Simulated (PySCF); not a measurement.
Input file:

```
{"job": {"kind": "epr", "basis": "pcH-1"}, "charge": 0, "multiplicity": 2}
C      1.714458    -0.857671    -0.527720
S      1.119091     0.772913    -0.519119
O      0.417942     1.058230    -1.740292
O      2.140666     1.690596    -0.089245
C     -0.174334     0.714203     0.821828
C     -0.919559    -0.491874     0.380033
N     -2.227229    -0.359158     0.103242
O     -0.318239    -1.546467     0.213755
H      1.628987    -1.433465    -1.422784
H      2.375045    -1.146130     0.261110
H      0.370898     0.556878     1.745831
H     -0.738834     1.638919     0.834963
H     -2.681327     0.536863     0.121698
H     -2.708245    -1.134311    -0.324942
```

Command:

```sh
OMP_NUM_THREADS=1 python probes_run.py task.json out
```

Geometry: GFN2-xTB.

Level of theory: PySCF 2.14.0, density-fitted response routines, UKS B3LYP, pcH-1 on C H N O S, non-relativistic, mean-field spin-orbit, GIAO.

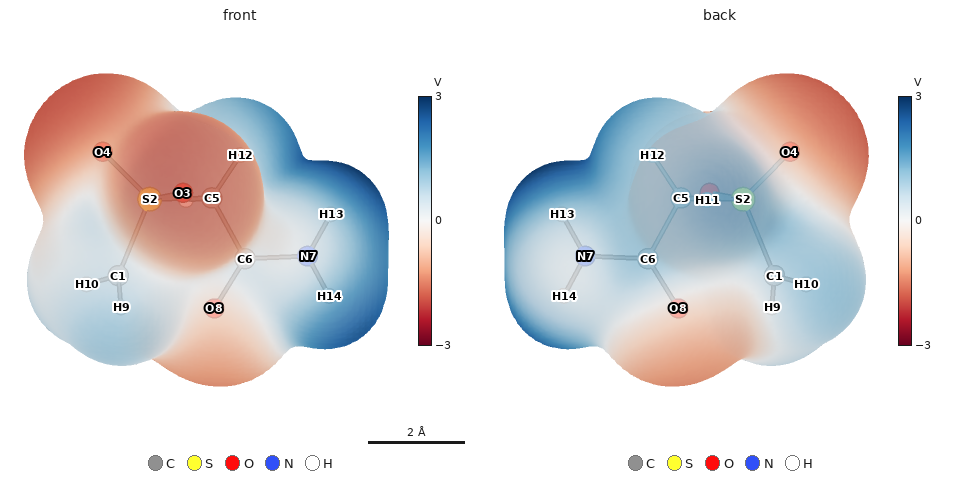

C3H6NO3S (SMILES [CH2]S(=O)(=O)CC(N)=O) (doublet). The molecular electrostatic potential painted on the density surface at 0.002 e/bohr³, seen from the front and from behind; the colour scale runs from red (negative) to blue (positive).

> Describe the electrostatic potential map.

The most negative region (about −1.8 V) lies over O4, the most positive (about +2.8 V) over H13. O4 is a likely acceptor of a hydrogen bond.

Cost: the PySCF run behind this (14 atoms in its input) needed 99 s of wall time on one thread of Arm Neoverse V2, with a peak memory of 1 GiB. The host was shared with other jobs, which can slow a run.
